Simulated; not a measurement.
## Run report: GaH₄Cl, molecular dynamics (part 1 of 3)

The run: molecular dynamics of GaH₄Cl. Method and program: RKS PBE-D4/def2-TZVP.

It belongs to a series of runs on one base structure; here: dynamics from the highest image of the converged band. Figures and captions count atoms from 1; the log counts them from 0 in places.

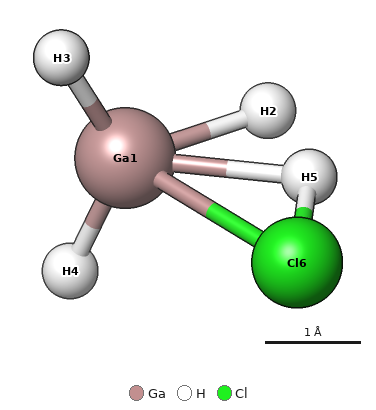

The starting structure (ball-and-stick view, seen at a tilt; atoms are numbered from 1 in the order of the input). Sticks mark near contacts. Bond lengths as drawn: Cl–Ga 2.60 Å, Cl–H 1.46 Å and Ga–H 1.56 to 1.98 Å.

### Summary

```csv
quantity,value
outcome,finished
mean temperature over the second half,1734 K
trajectory,"200 steps, 100 fs"
ensemble,nve
temperature in the input,300.0 K
time step,0.5 fs
potential energy (last step),−64953.2074 eV
mean-field energy (last step),−64953.1406 eV
largest force (length of the vector) (last step),0.970 eV/Å
hardware,"2 threads of AMD EPYC (Zen 3), 16 GiB of memory available, shared host"
wall time,3.6 min (CPU time 6.8 min)
peak memory,0.19 GiB
```

### Notes

So short a trajectory is not equilibrated.

### The input
```yaml
crystal:
  periodic: [false, false, false]
  atoms:
    - { symbol: Ga, position_ang: [-0.436268, 0.560446, 0.134901] }
    - { symbol: H, position_ang: [0.49176, 0.193432, -1.214503] }
    - { symbol: H, position_ang: [0.265585, 1.58184, 1.082737] }
    - { symbol: H, position_ang: [-1.930113, 0.14417, -0.036647] }
    - { symbol: H, position_ang: [0.815346, -0.802205, -0.568061] }
    - { symbol: Cl, position_ang: [0.79379, -1.677582, 0.601573] }
basis:
  gaussian: { orbitals: def2-TZVP }
hamiltonian:
  xc: pbe
  dispersion: d4
md:
  timestep: 0.5
  n_steps: 200
  ensemble: nve
  temperature: 300.0
  initial_velocities: maxwell_boltzmann
  seed: 7555
```

Launch command:
```bash
dft run input.yaml --threads 2 --pin off --max-ram 3072MiB --backend cpu --events-out ev --progress --plain --runs-dir out
```

### Log
```
Engine: dft, x86_64-unknown-linux-gnu
Functional definition: PBE
  parameter kappa = 0.804
  parameter beta = 0.06672455060314922
  exchange = pbe_x(kappa = kappa, mu = beta*pi^2/3)
  correlation = pbe_c(beta = beta)
800 factors; their error is unknown
mean field evaluation 1: about -64950.4838 eV, gradient 3.7e1 eV
mean field evaluation 2: about -64949.6810 eV, gradient 5.5e1 eV
mean field evaluation 4: about -64952.1642 eV, gradient 1.4e0 eV
mean field evaluation 8: about -64952.1541 eV, gradient 2.9e-2 eV
mean field -64952.15408347 eV, -2386.9476364161 hartree, gradient 5.5e-5 eV, S^2 0.000000; 0 other end points of the search recorded, 0 dependent functions left out
the calculation of the forces begins
reference -64952.15412082 eV, -2386.9476377889 hartree; 26, 26 occupied and 83, 83 virtual orbitals, 800 factors
md step     0: t =     0.00 fs  T =   300.0 K  F+E_penalty+E_count = -64952.25318034 eV  E_kin = 0.155112 eV  conserved = -64952.09806834 eV  (24 SCF iters)
these checks for a lower state are left out or cut short: starts, cluster_reference, orbital_swaps, neighbouring_geometries, increment
800 factors; their error is unknown
mean field evaluation 16: about -64952.1688 eV, gradient 7.3e-4 eV
mean field -64952.15247155 eV, -2386.9475771794 hartree, gradient 1.7e-5 eV, S^2 0.000000; 0 other end points of the search recorded, 0 dependent functions left out
the calculation of the forces begins
reference -64952.15250889 eV, -2386.9475785516 hartree; 26, 26 occupied and 83, 83 virtual orbitals, 800 factors
md step     1: t =     0.50 fs  T =   297.0 K  F+E_penalty+E_count = -64952.25162401 eV  E_kin = 0.153571 eV  conserved = -64952.09805275 eV  (29 SCF iters)
[... from here on the SCF iterations and repeated set-up lines of each step are left out, up to the last step ...]
md step     2: t =     1.00 fs  T =   288.2 K  F+E_penalty+E_count = -64952.24703527 eV  E_kin = 0.149018 eV  conserved = -64952.09801772 eV  (29 SCF iters)
md step     3: t =     1.50 fs  T =   274.6 K  F+E_penalty+E_count = -64952.23994813 eV  E_kin = 0.141980 eV  conserved = -64952.09796807 eV  (29 SCF iters)
md step     4: t =     2.00 fs  T =   257.7 K  F+E_penalty+E_count = -64952.23112885 eV  E_kin = 0.133218 eV  conserved = -64952.09791065 eV  (29 SCF iters)
md step     5: t =     2.50 fs  T =   239.1 K  F+E_penalty+E_count = -64952.22146875 eV  E_kin = 0.123615 eV  conserved = -64952.09785342 eV  (29 SCF iters)
md step     6: t =     3.00 fs  T =   220.6 K  F+E_penalty+E_count = -64952.21185984 eV  E_kin = 0.114056 eV  conserved = -64952.09780419 eV  (28 SCF iters)
md step     7: t =     3.50 fs  T =   203.7 K  F+E_penalty+E_count = -64952.20307345 eV  E_kin = 0.105304 eV  conserved = -64952.09776919 eV  (28 SCF iters)
md step     8: t =     4.00 fs  T =   189.4 K  F+E_penalty+E_count = -64952.19566192 eV  E_kin = 0.097910 eV  conserved = -64952.09775217 eV  (29 SCF iters)
md step     9: t =     4.50 fs  T =   178.2 K  F+E_penalty+E_count = -64952.18989920 eV  E_kin = 0.092145 eV  conserved = -64952.09775381 eV  (28 SCF iters)
md step    10: t =     5.00 fs  T =   170.2 K  F+E_penalty+E_count = -64952.18576890 eV  E_kin = 0.087997 eV  conserved = -64952.09777179 eV  (28 SCF iters)
md step    11: t =     5.50 fs  T =   164.8 K  F+E_penalty+E_count = -64952.18299800 eV  E_kin = 0.085196 eV  conserved = -64952.09780176 eV  (28 SCF iters)
md step    12: t =     6.00 fs  T =   161.1 K  F+E_penalty+E_count = -64952.18112524 eV  E_kin = 0.083287 eV  conserved = -64952.09783793 eV  (28 SCF iters)
md step    13: t =     6.50 fs  T =   158.0 K  F+E_penalty+E_count = -64952.17959012 eV  E_kin = 0.081716 eV  conserved = -64952.09787443 eV  (28 SCF iters)
md step    14: t =     7.00 fs  T =   154.6 K  F+E_penalty+E_count = -64952.17782540 eV  E_kin = 0.079919 eV  conserved = -64952.09790596 eV  (28 SCF iters)
md step    15: t =     7.50 fs  T =   149.7 K  F+E_penalty+E_count = -64952.17534143 eV  E_kin = 0.077413 eV  conserved = -64952.09792830 eV  (28 SCF iters)
md step    16: t =     8.00 fs  T =   142.8 K  F+E_penalty+E_count = -64952.17179399 eV  E_kin = 0.073855 eV  conserved = -64952.09793852 eV  (28 SCF iters)
md step    17: t =     8.50 fs  T =   133.6 K  F+E_penalty+E_count = -64952.16703200 eV  E_kin = 0.069097 eV  conserved = -64952.09793501 eV  (25 SCF iters)
md step    18: t =     9.00 fs  T =   122.2 K  F+E_penalty+E_count = -64952.16112343 eV  E_kin = 0.063206 eV  conserved = -64952.09791755 eV  (28 SCF iters)
md step    19: t =     9.50 fs  T =   109.2 K  F+E_penalty+E_count = -64952.15435825 eV  E_kin = 0.056471 eV  conserved = -64952.09788746 eV  (28 SCF iters)
md step    20: t =    10.00 fs  T =    95.5 K  F+E_penalty+E_count = -64952.14722619 eV  E_kin = 0.049378 eV  conserved = -64952.09784781 eV  (28 SCF iters)
md step    21: t =    10.50 fs  T =    82.3 K  F+E_penalty+E_count = -64952.14036732 eV  E_kin = 0.042564 eV  conserved = -64952.09780314 eV  (28 SCF iters)
md step    22: t =    11.00 fs  T =    71.1 K  F+E_penalty+E_count = -64952.13449666 eV  E_kin = 0.036737 eV  conserved = -64952.09775962 eV  (28 SCF iters)
md step    23: t =    11.50 fs  T =    63.0 K  F+E_penalty+E_count = -64952.13030678 eV  E_kin = 0.032583 eV  conserved = -64952.09772403 eV  (28 SCF iters)
md step    24: t =    12.00 fs  T =    59.3 K  F+E_penalty+E_count = -64952.12836079 eV  E_kin = 0.030658 eV  conserved = -64952.09770266 eV  (28 SCF iters)
md step    25: t =    12.50 fs  T =    60.5 K  F+E_penalty+E_count = -64952.12899357 eV  E_kin = 0.031293 eV  conserved = -64952.09770026 eV  (28 SCF iters)
md step    26: t =    13.00 fs  T =    66.8 K  F+E_penalty+E_count = -64952.13224001 eV  E_kin = 0.034521 eV  conserved = -64952.09771854 eV  (28 SCF iters)
md step    27: t =    13.50 fs  T =    77.5 K  F+E_penalty+E_count = -64952.13780895 eV  E_kin = 0.040053 eV  conserved = -64952.09775581 eV  (29 SCF iters)
md step    28: t =    14.00 fs  T =    91.5 K  F+E_penalty+E_count = -64952.14511030 eV  E_kin = 0.047303 eV  conserved = -64952.09780711 eV  (29 SCF iters)
md step    29: t =    14.50 fs  T =   107.3 K  F+E_penalty+E_count = -64952.15333340 eV  E_kin = 0.055468 eV  conserved = -64952.09786513 eV  (28 SCF iters)
md step    30: t =    15.00 fs  T =   123.1 K  F+E_penalty+E_count = -64952.16156260 eV  E_kin = 0.063641 eV  conserved = -64952.09792141 eV  (28 SCF iters)
md step    31: t =    15.50 fs  T =   137.2 K  F+E_penalty+E_count = -64952.16891023 eV  E_kin = 0.070942 eV  conserved = -64952.09796787 eV  (28 SCF iters)
md step    32: t =    16.00 fs  T =   148.2 K  F+E_penalty+E_count = -64952.17464397 eV  E_kin = 0.076646 eV  conserved = -64952.09799797 eV  (27 SCF iters)
md step    33: t =    16.50 fs  T =   155.3 K  F+E_penalty+E_count = -64952.17828991 eV  E_kin = 0.080282 eV  conserved = -64952.09800774 eV  (27 SCF iters)
md step    34: t =    17.00 fs  T =   158.0 K  F+E_penalty+E_count = -64952.17969622 eV  E_kin = 0.081700 eV  conserved = -64952.09799604 eV  (27 SCF iters)
md step    35: t =    17.50 fs  T =   156.8 K  F+E_penalty+E_count = -64952.17905016 eV  E_kin = 0.081085 eV  conserved = -64952.09796498 eV  (26 SCF iters)
md step    36: t =    18.00 fs  T =   152.6 K  F+E_penalty+E_count = -64952.17684504 eV  E_kin = 0.078926 eV  conserved = -64952.09791954 eV  (28 SCF iters)
md step    37: t =    18.50 fs  T =   146.9 K  F+E_penalty+E_count = -64952.17380116 eV  E_kin = 0.075934 eV  conserved = -64952.09786694 eV  (28 SCF iters)
md step    38: t =    19.00 fs  T =   141.1 K  F+E_penalty+E_count = -64952.17075067 eV  E_kin = 0.072935 eV  conserved = -64952.09781579 eV  (27 SCF iters)
md step    39: t =    19.50 fs  T =   136.8 K  F+E_penalty+E_count = -64952.16850272 eV  E_kin = 0.070728 eV  conserved = -64952.09777454 eV  (28 SCF iters)
md step    40: t =    20.00 fs  T =   135.3 K  F+E_penalty+E_count = -64952.16771138 eV  E_kin = 0.069961 eV  conserved = -64952.09774994 eV  (29 SCF iters)
md step    41: t =    20.50 fs  T =   137.4 K  F+E_penalty+E_count = -64952.16877031 eV  E_kin = 0.071025 eV  conserved = -64952.09774573 eV  (29 SCF iters)
md step    42: t =    21.00 fs  T =   143.1 K  F+E_penalty+E_count = -64952.17175393 eV  E_kin = 0.073992 eV  conserved = -64952.09776203 eV  (28 SCF iters)
md step    43: t =    21.50 fs  T =   152.1 K  F+E_penalty+E_count = -64952.17641564 eV  E_kin = 0.078620 eV  conserved = -64952.09779539 eV  (29 SCF iters)
md step    44: t =    22.00 fs  T =   163.2 K  F+E_penalty+E_count = -64952.18224049 eV  E_kin = 0.084401 eV  conserved = -64952.09783976 eV  (29 SCF iters)
md step    45: t =    22.50 fs  T =   175.3 K  F+E_penalty+E_count = -64952.18853912 eV  E_kin = 0.090651 eV  conserved = -64952.09788803 eV  (28 SCF iters)
md step    46: t =    23.00 fs  T =   186.9 K  F+E_penalty+E_count = -64952.19456105 eV  E_kin = 0.096628 eV  conserved = -64952.09793302 eV  (29 SCF iters)
md step    47: t =    23.50 fs  T =   196.6 K  F+E_penalty+E_count = -64952.19960772 eV  E_kin = 0.101639 eV  conserved = -64952.09796872 eV  (29 SCF iters)
md step    48: t =    24.00 fs  T =   203.3 K  F+E_penalty+E_count = -64952.20312833 eV  E_kin = 0.105138 eV  conserved = -64952.09799082 eV  (29 SCF iters)
md step    49: t =    24.50 fs  T =   206.5 K  F+E_penalty+E_count = -64952.20478933 eV  E_kin = 0.106792 eV  conserved = -64952.09799684 eV  (28 SCF iters)
md step    50: t =    25.00 fs  T =   206.0 K  F+E_penalty+E_count = -64952.20451511 eV  E_kin = 0.106529 eV  conserved = -64952.09798600 eV  (28 SCF iters)
md step    51: t =    25.50 fs  T =   202.2 K  F+E_penalty+E_count = -64952.20250064 eV  E_kin = 0.104542 eV  conserved = -64952.09795909 eV  (28 SCF iters)
md step    52: t =    26.00 fs  T =   195.9 K  F+E_penalty+E_count = -64952.19919803 eV  E_kin = 0.101280 eV  conserved = -64952.09791847 eV  (28 SCF iters)
md step    53: t =    26.50 fs  T =   188.4 K  F+E_penalty+E_count = -64952.19527765 eV  E_kin = 0.097410 eV  conserved = -64952.09786788 eV  (28 SCF iters)
md step    54: t =    27.00 fs  T =   181.3 K  F+E_penalty+E_count = -64952.19156493 eV  E_kin = 0.093752 eV  conserved = -64952.09781275 eV  (26 SCF iters)
md step    55: t =    27.50 fs  T =   176.4 K  F+E_penalty+E_count = -64952.18895280 eV  E_kin = 0.091193 eV  conserved = -64952.09775955 eV  (26 SCF iters)
md step    56: t =    28.00 fs  T =   175.2 K  F+E_penalty+E_count = -64952.18829626 eV  E_kin = 0.090581 eV  conserved = -64952.09771559 eV  (27 SCF iters)
md step    57: t =    28.50 fs  T =   179.1 K  F+E_penalty+E_count = -64952.19029822 eV  E_kin = 0.092611 eV  conserved = -64952.09768749 eV  (27 SCF iters)
md step    58: t =    29.00 fs  T =   189.0 K  F+E_penalty+E_count = -64952.19540470 eV  E_kin = 0.097725 eV  conserved = -64952.09768019 eV  (27 SCF iters)
md step    59: t =    29.50 fs  T =   205.1 K  F+E_penalty+E_count = -64952.20372831 eV  E_kin = 0.106033 eV  conserved = -64952.09769573 eV  (27 SCF iters)
md step    60: t =    30.00 fs  T =   226.8 K  F+E_penalty+E_count = -64952.21501833 eV  E_kin = 0.117286 eV  conserved = -64952.09773236 eV  (28 SCF iters)
md step    61: t =    30.50 fs  T =   253.2 K  F+E_penalty+E_count = -64952.22868819 eV  E_kin = 0.130903 eV  conserved = -64952.09778505 eV  (28 SCF iters)
md step    62: t =    31.00 fs  T =   282.5 K  F+E_penalty+E_count = -64952.24389775 eV  E_kin = 0.146052 eV  conserved = -64952.09784577 eV  (28 SCF iters)
md step    63: t =    31.50 fs  T =   312.9 K  F+E_penalty+E_count = -64952.25967939 eV  E_kin = 0.161774 eV  conserved = -64952.09790518 eV  (27 SCF iters)
md step    64: t =    32.00 fs  T =   342.6 K  F+E_penalty+E_count = -64952.27508506 eV  E_kin = 0.177131 eV  conserved = -64952.09795408 eV  (27 SCF iters)
md step    65: t =    32.50 fs  T =   370.1 K  F+E_penalty+E_count = -64952.28933120 eV  E_kin = 0.191346 eV  conserved = -64952.09798490 eV  (28 SCF iters, 3 dispersion substeps)
md step    66: t =    33.00 fs  T =   394.4 K  F+E_penalty+E_count = -64952.30191910 eV  E_kin = 0.203926 eV  conserved = -64952.09799262 eV  (28 SCF iters, 3 dispersion substeps)
md step    67: t =    33.50 fs  T =   415.3 K  F+E_penalty+E_count = -64952.31271434 eV  E_kin = 0.214739 eV  conserved = -64952.09797547 eV  (28 SCF iters, 3 dispersion substeps)
md step    68: t =    34.00 fs  T =   433.3 K  F+E_penalty+E_count = -64952.32197493 eV  E_kin = 0.224040 eV  conserved = -64952.09793528 eV  (28 SCF iters, 3 dispersion substeps)
md step    69: t =    34.50 fs  T =   449.6 K  F+E_penalty+E_count = -64952.33032300 eV  E_kin = 0.232446 eV  conserved = -64952.09787738 eV  (28 SCF iters, 3 dispersion substeps)
md step    70: t =    35.00 fs  T =   465.8 K  F+E_penalty+E_count = -64952.33866027 eV  E_kin = 0.240850 eV  conserved = -64952.09781061 eV  (28 SCF iters, 3 dispersion substeps)
md step    71: t =    35.50 fs  T =   484.1 K  F+E_penalty+E_count = -64952.34803133 eV  E_kin = 0.250285 eV  conserved = -64952.09774628 eV  (28 SCF iters, 3 dispersion substeps)
md step    72: t =    36.00 fs  T =   506.2 K  F+E_penalty+E_count = -64952.35944756 eV  E_kin = 0.261750 eV  conserved = -64952.09769721 eV  (28 SCF iters, 3 dispersion substeps)
md step    73: t =    36.50 fs  T =   533.8 K  F+E_penalty+E_count = -64952.37369149 eV  E_kin = 0.276016 eV  conserved = -64952.09767541 eV  (26 SCF iters, 3 dispersion substeps)
md step    74: t =    37.00 fs  T =   567.5 K  F+E_penalty+E_count = -64952.39113487 eV  E_kin = 0.293446 eV  conserved = -64952.09768932 eV  (28 SCF iters, 3 dispersion substeps)
md step    75: t =    37.50 fs  T =   607.1 K  F+E_penalty+E_count = -64952.41161603 eV  E_kin = 0.313876 eV  conserved = -64952.09774022 eV  (28 SCF iters, 3 dispersion substeps)
md step    76: t =    38.00 fs  T =   651.0 K  F+E_penalty+E_count = -64952.43443177 eV  E_kin = 0.336613 eV  conserved = -64952.09781875 eV  (28 SCF iters, 3 dispersion substeps)
md step    77: t =    38.50 fs  T =   697.4 K  F+E_penalty+E_count = -64952.45849352 eV  E_kin = 0.360590 eV  conserved = -64952.09790339 eV  (28 SCF iters, 3 dispersion substeps)
md step    78: t =    39.00 fs  T =   744.0 K  F+E_penalty+E_count = -64952.48266150 eV  E_kin = 0.384697 eV  conserved = -64952.09796437 eV  (28 SCF iters, 3 dispersion substeps)
md step    79: t =    39.50 fs  T =   789.5 K  F+E_penalty+E_count = -64952.50618652 eV  E_kin = 0.408211 eV  conserved = -64952.09797595 eV  (28 SCF iters, 3 dispersion substeps)
md step    80: t =    40.00 fs  T =   833.8 K  F+E_penalty+E_count = -64952.52906704 eV  E_kin = 0.431132 eV  conserved = -64952.09793533 eV  (28 SCF iters, 3 dispersion substeps)
md step    81: t =    40.50 fs  T =   878.4 K  F+E_penalty+E_count = -64952.55204817 eV  E_kin = 0.454173 eV  conserved = -64952.09787536 eV  (28 SCF iters, 3 dispersion substeps)
md step    82: t =    41.00 fs  T =   925.0 K  F+E_penalty+E_count = -64952.57610147 eV  E_kin = 0.478250 eV  conserved = -64952.09785175 eV  (28 SCF iters, 3 dispersion substeps)
md step    83: t =    41.50 fs  T =   974.2 K  F+E_penalty+E_count = -64952.60159472 eV  E_kin = 0.503691 eV  conserved = -64952.09790377 eV  (28 SCF iters, 3 dispersion substeps)
md step    84: t =    42.00 fs  T =  1024.5 K  F+E_penalty+E_count = -64952.62772866 eV  E_kin = 0.529710 eV  conserved = -64952.09801900 eV  (28 SCF iters, 3 dispersion substeps)
md step    85: t =    42.50 fs  T =  1072.7 K  F+E_penalty+E_count = -64952.65274470 eV  E_kin = 0.554608 eV  conserved = -64952.09813674 eV  (28 SCF iters, 3 dispersion substeps)
md step    86: t =    43.00 fs  T =  1115.3 K  F+E_penalty+E_count = -64952.67483704 eV  E_kin = 0.576646 eV  conserved = -64952.09819129 eV  (28 SCF iters, 3 dispersion substeps)
md step    87: t =    43.50 fs  T =  1150.8 K  F+E_penalty+E_count = -64952.69315481 eV  E_kin = 0.595003 eV  conserved = -64952.09815216 eV  (27 SCF iters, 3 dispersion substeps)
md step    88: t =    44.00 fs  T =  1180.3 K  F+E_penalty+E_count = -64952.70828523 eV  E_kin = 0.610250 eV  conserved = -64952.09803505 eV  (27 SCF iters, 3 dispersion substeps)
md step    89: t =    44.50 fs  T =  1207.1 K  F+E_penalty+E_count = -64952.72203072 eV  E_kin = 0.624145 eV  conserved = -64952.09788612 eV  (27 SCF iters, 3 dispersion substeps)
md step    90: t =    45.00 fs  T =  1235.8 K  F+E_penalty+E_count = -64952.73669427 eV  E_kin = 0.638935 eV  conserved = -64952.09775954 eV  (27 SCF iters, 3 dispersion substeps)
```
